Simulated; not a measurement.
Run report: GeH2SCl3F, molecular dynamics (part 1 of 3)

GeH2SCl3F, computed with RKS revPBE-D4/def2-SVP.

It belongs to a series of runs on one base structure; here: dynamics from the highest image of the converged band. Figures and captions count atoms from 1; the log counts them from 0 in places.

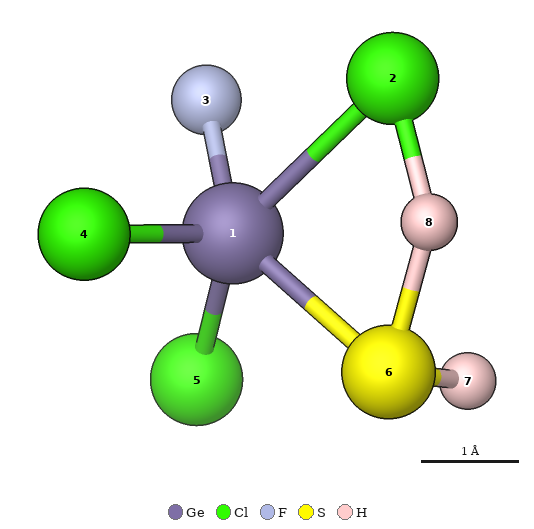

*The structure as given in the input (ball-and-stick view, seen at a tilt; atoms are numbered from 1 in the order of the input). Sticks mark near contacts.*

**Input file**
```yaml
crystal:
  periodic: [false, false, false]
  atoms:
    - { symbol: Ge, position_ang: [-0.40637, -0.035424, -0.147654] }
    - { symbol: Cl, position_ang: [-0.109466, 0.415094, 2.359784] }
    - { symbol: F, position_ang: [1.261889, -0.570827, -0.005107] }
    - { symbol: Cl, position_ang: [-0.394599, 1.993354, -0.87364] }
    - { symbol: Cl, position_ang: [-0.958234, -1.448361, -1.729764] }
    - { symbol: S, position_ang: [-2.667578, -0.072644, 0.778518] }
    - { symbol: H, position_ang: [-2.648728, -1.415576, 1.020887] }
    - { symbol: H, position_ang: [-1.635613, 0.261583, 2.009475] }
basis:
  gaussian: { orbitals: def2-SVP }
hamiltonian:
  xc: revpbe
  dispersion: d4
md:
  timestep: 0.5
  n_steps: 200
  ensemble: nve
  temperature: 300.0
  initial_velocities: maxwell_boltzmann
  seed: 8986
```

Run on 4 threads of Arm Neoverse V1, 24 GiB of memory available, shared host.

Command:
```bash
dft run input.yaml --threads 4 --pin off --max-ram 5120MiB --backend cpu --events-out ev --progress --plain --runs-dir out
```

**Output**
```
Engine: dft, aarch64-unknown-linux-gnu
Functional definition: revPBE
  parameter kappa = 1.245
  parameter beta = 0.06672455060314922
  exchange = pbe_x(kappa = kappa, mu = beta*pi^2/3)
  correlation = pbe_c(beta = beta)
1405 factors; their error is unknown
mean field evaluation 1: about -107632.5577 eV, gradient 4.3e1 eV
mean field evaluation 2: about -107605.7408 eV, gradient 1.3e2 eV
mean field evaluation 4: about -107635.4589 eV, gradient 9.2e0 eV
mean field evaluation 8: about -107635.6315 eV, gradient 8.0e-2 eV
mean field evaluation 16: about -107635.5376 eV, gradient 3.3e-5 eV
mean field -107635.53764585 eV, -3955.5330504972 hartree, gradient 3.3e-5 eV, S^2 0.000000; 0 other end points of the search recorded, 0 dependent functions left out
the calculation of the forces begins
reference -107635.53768400 eV, -3955.5330518990 hartree; 55, 55 occupied and 73, 73 virtual orbitals, 1405 factors
md step     0: t =     0.00 fs  T =   300.0 K  F+E_penalty+E_count = -107636.38101795 eV  E_kin = 0.232668 eV  conserved = -107636.14834995 eV  (28 SCF iters)
these checks for a lower state are left out or cut short: starts, cluster_reference, orbital_swaps, neighbouring_geometries, increment
1405 factors; their error is unknown
mean field -107635.53672138 eV, -3955.5330165236 hartree, gradient 4.3e-5 eV, S^2 0.000000; 0 other end points of the search recorded, 0 dependent functions left out
the calculation of the forces begins
reference -107635.53675953 eV, -3955.5330179255 hartree; 55, 55 occupied and 73, 73 virtual orbitals, 1405 factors
md step     1: t =     0.50 fs  T =   298.6 K  F+E_penalty+E_count = -107636.37995146 eV  E_kin = 0.231616 eV  conserved = -107636.14833499 eV  (28 SCF iters, 3 dispersion substeps)
[... from here on the SCF iterations and repeated set-up lines of each step are left out, up to the last step ...]
md step     2: t =     1.00 fs  T =   295.0 K  F+E_penalty+E_count = -107636.37711054 eV  E_kin = 0.228806 eV  conserved = -107636.14830450 eV  (28 SCF iters, 3 dispersion substeps)
md step     3: t =     1.50 fs  T =   289.7 K  F+E_penalty+E_count = -107636.37295979 eV  E_kin = 0.224693 eV  conserved = -107636.14826657 eV  (28 SCF iters, 3 dispersion substeps)
md step     4: t =     2.00 fs  T =   283.5 K  F+E_penalty+E_count = -107636.36809596 eV  E_kin = 0.219869 eV  conserved = -107636.14822734 eV  (28 SCF iters, 3 dispersion substeps)
md step     5: t =     2.50 fs  T =   277.1 K  F+E_penalty+E_count = -107636.36312863 eV  E_kin = 0.214934 eV  conserved = -107636.14819506 eV  (28 SCF iters, 3 dispersion substeps)
md step     6: t =     3.00 fs  T =   271.3 K  F+E_penalty+E_count = -107636.35856449 eV  E_kin = 0.210390 eV  conserved = -107636.14817443 eV  (28 SCF iters, 3 dispersion substeps)
md step     7: t =     3.50 fs  T =   266.3 K  F+E_penalty+E_count = -107636.35472745 eV  E_kin = 0.206559 eV  conserved = -107636.14816826 eV  (28 SCF iters, 3 dispersion substeps)
md step     8: t =     4.00 fs  T =   262.4 K  F+E_penalty+E_count = -107636.35171250 eV  E_kin = 0.203536 eV  conserved = -107636.14817689 eV  (28 SCF iters, 3 dispersion substeps)
md step     9: t =     4.50 fs  T =   259.4 K  F+E_penalty+E_count = -107636.34937982 eV  E_kin = 0.201181 eV  conserved = -107636.14819840 eV  (28 SCF iters, 3 dispersion substeps)
md step    10: t =     5.00 fs  T =   256.8 K  F+E_penalty+E_count = -107636.34738810 eV  E_kin = 0.199160 eV  conserved = -107636.14822834 eV  (28 SCF iters, 3 dispersion substeps)
md step    11: t =     5.50 fs  T =   254.0 K  F+E_penalty+E_count = -107636.34526608 eV  E_kin = 0.197006 eV  conserved = -107636.14826054 eV  (28 SCF iters, 3 dispersion substeps)
md step    12: t =     6.00 fs  T =   250.4 K  F+E_penalty+E_count = -107636.34251395 eV  E_kin = 0.194227 eV  conserved = -107636.14828706 eV  (28 SCF iters, 3 dispersion substeps)
md step    13: t =     6.50 fs  T =   245.5 K  F+E_penalty+E_count = -107636.33872501 eV  E_kin = 0.190424 eV  conserved = -107636.14830083 eV  (28 SCF iters, 3 dispersion substeps)
md step    14: t =     7.00 fs  T =   239.1 K  F+E_penalty+E_count = -107636.33370125 eV  E_kin = 0.185405 eV  conserved = -107636.14829592 eV  (28 SCF iters, 3 dispersion substeps)
md step    15: t =     7.50 fs  T =   231.1 K  F+E_penalty+E_count = -107636.32753898 eV  E_kin = 0.179268 eV  conserved = -107636.14827095 eV  (28 SCF iters, 3 dispersion substeps)
md step    16: t =     8.00 fs  T =   222.3 K  F+E_penalty+E_count = -107636.32064835 eV  E_kin = 0.172419 eV  conserved = -107636.14822984 eV  (28 SCF iters, 3 dispersion substeps)
md step    17: t =     8.50 fs  T =   213.4 K  F+E_penalty+E_count = -107636.31368815 eV  E_kin = 0.165506 eV  conserved = -107636.14818224 eV  (28 SCF iters, 3 dispersion substeps)
md step    18: t =     9.00 fs  T =   205.4 K  F+E_penalty+E_count = -107636.30741535 eV  E_kin = 0.159275 eV  conserved = -107636.14814072 eV  (28 SCF iters, 3 dispersion substeps)
md step    19: t =     9.50 fs  T =   199.0 K  F+E_penalty+E_count = -107636.30248647 eV  E_kin = 0.154369 eV  conserved = -107636.14811732 eV  (29 SCF iters, 3 dispersion substeps)
md step    20: t =    10.00 fs  T =   194.9 K  F+E_penalty+E_count = -107636.29927042 eV  E_kin = 0.151151 eV  conserved = -107636.14811907 eV  (24 SCF iters, 3 dispersion substeps)
md step    21: t =    10.50 fs  T =   192.9 K  F+E_penalty+E_count = -107636.29773993 eV  E_kin = 0.149595 eV  conserved = -107636.14814535 eV  (28 SCF iters, 3 dispersion substeps)
md step    22: t =    11.00 fs  T =   192.5 K  F+E_penalty+E_count = -107636.29748288 eV  E_kin = 0.149295 eV  conserved = -107636.14818793 eV  (28 SCF iters, 3 dispersion substeps)
md step    23: t =    11.50 fs  T =   192.9 K  F+E_penalty+E_count = -107636.29782911 eV  E_kin = 0.149595 eV  conserved = -107636.14823394 eV  (28 SCF iters, 3 dispersion substeps)
md step    24: t =    12.00 fs  T =   193.1 K  F+E_penalty+E_count = -107636.29804638 eV  E_kin = 0.149775 eV  conserved = -107636.14827126 eV  (28 SCF iters, 3 dispersion substeps)
md step    25: t =    12.50 fs  T =   192.4 K  F+E_penalty+E_count = -107636.29753437 eV  E_kin = 0.149243 eV  conserved = -107636.14829143 eV  (27 SCF iters, 3 dispersion substeps)
md step    26: t =    13.00 fs  T =   190.4 K  F+E_penalty+E_count = -107636.29596113 eV  E_kin = 0.147670 eV  conserved = -107636.14829111 eV  (28 SCF iters, 3 dispersion substeps)
md step    27: t =    13.50 fs  T =   187.0 K  F+E_penalty+E_count = -107636.29331425 eV  E_kin = 0.145041 eV  conserved = -107636.14827283 eV  (28 SCF iters, 3 dispersion substeps)
md step    28: t =    14.00 fs  T =   182.6 K  F+E_penalty+E_count = -107636.28986631 eV  E_kin = 0.141624 eV  conserved = -107636.14824259 eV  (28 SCF iters, 3 dispersion substeps)
md step    29: t =    14.50 fs  T =   177.8 K  F+E_penalty+E_count = -107636.28608276 eV  E_kin = 0.137875 eV  conserved = -107636.14820817 eV  (28 SCF iters, 3 dispersion substeps)
md step    30: t =    15.00 fs  T =   173.2 K  F+E_penalty+E_count = -107636.28250138 eV  E_kin = 0.134324 eV  conserved = -107636.14817696 eV  (28 SCF iters, 3 dispersion substeps)
md step    31: t =    15.50 fs  T =   169.5 K  F+E_penalty+E_count = -107636.27961402 eV  E_kin = 0.131459 eV  conserved = -107636.14815511 eV  (29 SCF iters, 3 dispersion substeps)
md step    32: t =    16.00 fs  T =   167.1 K  F+E_penalty+E_count = -107636.27776816 eV  E_kin = 0.129622 eV  conserved = -107636.14814632 eV  (29 SCF iters, 3 dispersion substeps)
md step    33: t =    16.50 fs  T =   166.3 K  F+E_penalty+E_count = -107636.27710258 eV  E_kin = 0.128950 eV  conserved = -107636.14815236 eV  (28 SCF iters, 3 dispersion substeps)
md step    34: t =    17.00 fs  T =   166.8 K  F+E_penalty+E_count = -107636.27751977 eV  E_kin = 0.129347 eV  conserved = -107636.14817255 eV  (28 SCF iters, 3 dispersion substeps)
md step    35: t =    17.50 fs  T =   168.3 K  F+E_penalty+E_count = -107636.27869830 eV  E_kin = 0.130495 eV  conserved = -107636.14820369 eV  (29 SCF iters, 3 dispersion substeps)
md step    36: t =    18.00 fs  T =   170.1 K  F+E_penalty+E_count = -107636.28014460 eV  E_kin = 0.131904 eV  conserved = -107636.14824050 eV  (29 SCF iters, 3 dispersion substeps)
md step    37: t =    18.50 fs  T =   171.5 K  F+E_penalty+E_count = -107636.28127929 eV  E_kin = 0.133004 eV  conserved = -107636.14827573 eV  (29 SCF iters, 3 dispersion substeps)
md step    38: t =    19.00 fs  T =   171.8 K  F+E_penalty+E_count = -107636.28155094 eV  E_kin = 0.133249 eV  conserved = -107636.14830170 eV  (29 SCF iters, 3 dispersion substeps)
md step    39: t =    19.50 fs  T =   170.5 K  F+E_penalty+E_count = -107636.28055908 eV  E_kin = 0.132248 eV  conserved = -107636.14831138 eV  (29 SCF iters, 3 dispersion substeps)
md step    40: t =    20.00 fs  T =   167.4 K  F+E_penalty+E_count = -107636.27816283 eV  E_kin = 0.129863 eV  conserved = -107636.14830032 eV  (29 SCF iters, 3 dispersion substeps)
md step    41: t =    20.50 fs  T =   162.8 K  F+E_penalty+E_count = -107636.27454396 eV  E_kin = 0.126275 eV  conserved = -107636.14826883 eV  (28 SCF iters, 3 dispersion substeps)
md step    42: t =    21.00 fs  T =   157.3 K  F+E_penalty+E_count = -107636.27019614 eV  E_kin = 0.121972 eV  conserved = -107636.14822438 eV  (29 SCF iters, 3 dispersion substeps)
md step    43: t =    21.50 fs  T =   151.7 K  F+E_penalty+E_count = -107636.26582107 eV  E_kin = 0.117644 eV  conserved = -107636.14817754 eV  (29 SCF iters, 3 dispersion substeps)
md step    44: t =    22.00 fs  T =   147.0 K  F+E_penalty+E_count = -107636.26215598 eV  E_kin = 0.114015 eV  conserved = -107636.14814102 eV  (29 SCF iters, 3 dispersion substeps)
md step    45: t =    22.50 fs  T =   144.0 K  F+E_penalty+E_count = -107636.25977217 eV  E_kin = 0.111647 eV  conserved = -107636.14812546 eV  (28 SCF iters, 3 dispersion substeps)
md step    46: t =    23.00 fs  T =   142.8 K  F+E_penalty+E_count = -107636.25891230 eV  E_kin = 0.110777 eV  conserved = -107636.14813506 eV  (28 SCF iters, 3 dispersion substeps)
md step    47: t =    23.50 fs  T =   143.5 K  F+E_penalty+E_count = -107636.25942651 eV  E_kin = 0.111260 eV  conserved = -107636.14816610 eV  (28 SCF iters, 3 dispersion substeps)
md step    48: t =    24.00 fs  T =   145.2 K  F+E_penalty+E_count = -107636.26083032 eV  E_kin = 0.112622 eV  conserved = -107636.14820804 eV  (28 SCF iters, 3 dispersion substeps)
md step    49: t =    24.50 fs  T =   147.3 K  F+E_penalty+E_count = -107636.26246284 eV  E_kin = 0.114214 eV  conserved = -107636.14824865 eV  (28 SCF iters, 3 dispersion substeps)
md step    50: t =    25.00 fs  T =   148.8 K  F+E_penalty+E_count = -107636.26368216 eV  E_kin = 0.115405 eV  conserved = -107636.14827679 eV  (28 SCF iters, 3 dispersion substeps)
md step    51: t =    25.50 fs  T =   149.2 K  F+E_penalty+E_count = -107636.26403787 eV  E_kin = 0.115751 eV  conserved = -107636.14828686 eV  (28 SCF iters, 3 dispersion substeps)
md step    52: t =    26.00 fs  T =   148.4 K  F+E_penalty+E_count = -107636.26336709 eV  E_kin = 0.115090 eV  conserved = -107636.14827743 eV  (28 SCF iters, 3 dispersion substeps)
md step    53: t =    26.50 fs  T =   146.4 K  F+E_penalty+E_count = -107636.26180864 eV  E_kin = 0.113555 eV  conserved = -107636.14825318 eV  (28 SCF iters, 3 dispersion substeps)
md step    54: t =    27.00 fs  T =   143.8 K  F+E_penalty+E_count = -107636.25973902 eV  E_kin = 0.111518 eV  conserved = -107636.14822079 eV  (28 SCF iters, 3 dispersion substeps)
md step    55: t =    27.50 fs  T =   141.2 K  F+E_penalty+E_count = -107636.25766757 eV  E_kin = 0.109480 eV  conserved = -107636.14818804 eV  (28 SCF iters, 3 dispersion substeps)
md step    56: t =    28.00 fs  T =   139.2 K  F+E_penalty+E_count = -107636.25611706 eV  E_kin = 0.107956 eV  conserved = -107636.14816142 eV  (28 SCF iters, 3 dispersion substeps)
md step    57: t =    28.50 fs  T =   138.4 K  F+E_penalty+E_count = -107636.25551780 eV  E_kin = 0.107372 eV  conserved = -107636.14814574 eV  (28 SCF iters, 3 dispersion substeps)
md step    58: t =    29.00 fs  T =   139.2 K  F+E_penalty+E_count = -107636.25612931 eV  E_kin = 0.107986 eV  conserved = -107636.14814353 eV  (27 SCF iters, 3 dispersion substeps)
md step    59: t =    29.50 fs  T =   141.6 K  F+E_penalty+E_count = -107636.25799819 eV  E_kin = 0.109843 eV  conserved = -107636.14815495 eV  (28 SCF iters, 3 dispersion substeps)
md step    60: t =    30.00 fs  T =   145.4 K  F+E_penalty+E_count = -107636.26095450 eV  E_kin = 0.112777 eV  conserved = -107636.14817772 eV  (28 SCF iters, 3 dispersion substeps)
md step    61: t =    30.50 fs  T =   150.1 K  F+E_penalty+E_count = -107636.26464673 eV  E_kin = 0.116439 eV  conserved = -107636.14820799 eV  (29 SCF iters, 3 dispersion substeps)
md step    62: t =    31.00 fs  T =   155.2 K  F+E_penalty+E_count = -107636.26860888 eV  E_kin = 0.120369 eV  conserved = -107636.14823948 eV  (28 SCF iters, 3 dispersion substeps)
md step    63: t =    31.50 fs  T =   160.0 K  F+E_penalty+E_count = -107636.27235717 eV  E_kin = 0.124092 eV  conserved = -107636.14826537 eV  (27 SCF iters, 3 dispersion substeps)
md step    64: t =    32.00 fs  T =   164.0 K  F+E_penalty+E_count = -107636.27549947 eV  E_kin = 0.127221 eV  conserved = -107636.14827896 eV  (28 SCF iters, 3 dispersion substeps)
md step    65: t =    32.50 fs  T =   167.1 K  F+E_penalty+E_count = -107636.27784033 eV  E_kin = 0.129565 eV  conserved = -107636.14827544 eV  (28 SCF iters, 3 dispersion substeps)
md step    66: t =    33.00 fs  T =   169.2 K  F+E_penalty+E_count = -107636.27945417 eV  E_kin = 0.131201 eV  conserved = -107636.14825339 eV  (28 SCF iters, 3 dispersion substeps)
md step    67: t =    33.50 fs  T =   170.8 K  F+E_penalty+E_count = -107636.28070014 eV  E_kin = 0.132483 eV  conserved = -107636.14821744 eV  (28 SCF iters, 3 dispersion substeps)
md step    68: t =    34.00 fs  T =   172.7 K  F+E_penalty+E_count = -107636.28215437 eV  E_kin = 0.133978 eV  conserved = -107636.14817662 eV  (28 SCF iters, 3 dispersion substeps)
md step    69: t =    34.50 fs  T =   175.8 K  F+E_penalty+E_count = -107636.28446589 eV  E_kin = 0.136323 eV  conserved = -107636.14814268 eV  (28 SCF iters, 3 dispersion substeps)
md step    70: t =    35.00 fs  T =   180.6 K  F+E_penalty+E_count = -107636.28816729 eV  E_kin = 0.140040 eV  conserved = -107636.14812748 eV  (28 SCF iters, 3 dispersion substeps)
md step    71: t =    35.50 fs  T =   187.4 K  F+E_penalty+E_count = -107636.29349597 eV  E_kin = 0.145359 eV  conserved = -107636.14813744 eV  (28 SCF iters, 3 dispersion substeps)
md step    72: t =    36.00 fs  T =   196.1 K  F+E_penalty+E_count = -107636.30029530 eV  E_kin = 0.152124 eV  conserved = -107636.14817124 eV  (28 SCF iters, 3 dispersion substeps)
md step    73: t =    36.50 fs  T =   206.1 K  F+E_penalty+E_count = -107636.30803551 eV  E_kin = 0.159816 eV  conserved = -107636.14821993 eV  (28 SCF iters, 3 dispersion substeps)
md step    74: t =    37.00 fs  T =   216.2 K  F+E_penalty+E_count = -107636.31595174 eV  E_kin = 0.167682 eV  conserved = -107636.14826980 eV  (28 SCF iters, 3 dispersion substeps)
md step    75: t =    37.50 fs  T =   225.6 K  F+E_penalty+E_count = -107636.32325266 eV  E_kin = 0.174945 eV  conserved = -107636.14830813 eV  (27 SCF iters, 3 dispersion substeps)
md step    76: t =    38.00 fs  T =   233.4 K  F+E_penalty+E_count = -107636.32932533 eV  E_kin = 0.181000 eV  conserved = -107636.14832554 eV  (27 SCF iters, 3 dispersion substeps)
md step    77: t =    38.50 fs  T =   239.3 K  F+E_penalty+E_count = -107636.33388011 eV  E_kin = 0.185561 eV  conserved = -107636.14831921 eV  (28 SCF iters, 3 dispersion substeps)
md step    78: t =    39.00 fs  T =   243.3 K  F+E_penalty+E_count = -107636.33699940 eV  E_kin = 0.188707 eV  conserved = -107636.14829217 eV  (27 SCF iters, 3 dispersion substeps)
md step    79: t =    39.50 fs  T =   246.1 K  F+E_penalty+E_count = -107636.33909432 eV  E_kin = 0.190843 eV  conserved = -107636.14825150 eV  (28 SCF iters, 3 dispersion substeps)
md step    80: t =    40.00 fs  T =   248.3 K  F+E_penalty+E_count = -107636.34079505 eV  E_kin = 0.192589 eV  conserved = -107636.14820631 eV  (28 SCF iters, 3 dispersion substeps)
md step    81: t =    40.50 fs  T =   251.0 K  F+E_penalty+E_count = -107636.34280871 eV  E_kin = 0.194643 eV  conserved = -107636.14816548 eV  (28 SCF iters, 3 dispersion substeps)
md step    82: t =    41.00 fs  T =   254.8 K  F+E_penalty+E_count = -107636.34577710 eV  E_kin = 0.197641 eV  conserved = -107636.14813638 eV  (29 SCF iters, 3 dispersion substeps)
md step    83: t =    41.50 fs  T =   260.5 K  F+E_penalty+E_count = -107636.35015728 eV  E_kin = 0.202033 eV  conserved = -107636.14812437 eV  (28 SCF iters, 3 dispersion substeps)
md step    84: t =    42.00 fs  T =   268.2 K  F+E_penalty+E_count = -107636.35613793 eV  E_kin = 0.208006 eV  conserved = -107636.14813175 eV  (28 SCF iters, 3 dispersion substeps)
md step    85: t =    42.50 fs  T =   277.8 K  F+E_penalty+E_count = -107636.36360117 eV  E_kin = 0.215443 eV  conserved = -107636.14815795 eV  (28 SCF iters, 3 dispersion substeps)
md step    86: t =    43.00 fs  T =   288.7 K  F+E_penalty+E_count = -107636.37213236 eV  E_kin = 0.223933 eV  conserved = -107636.14819939 eV  (28 SCF iters, 3 dispersion substeps)
```

Time and hardware: the revPBE-D4/def2-SVP dynamics run behind this (8 atoms in its input) needed 5.1 min on 4 threads of Arm Neoverse V1. The machine was shared, so the time is rough. The program was a development build.
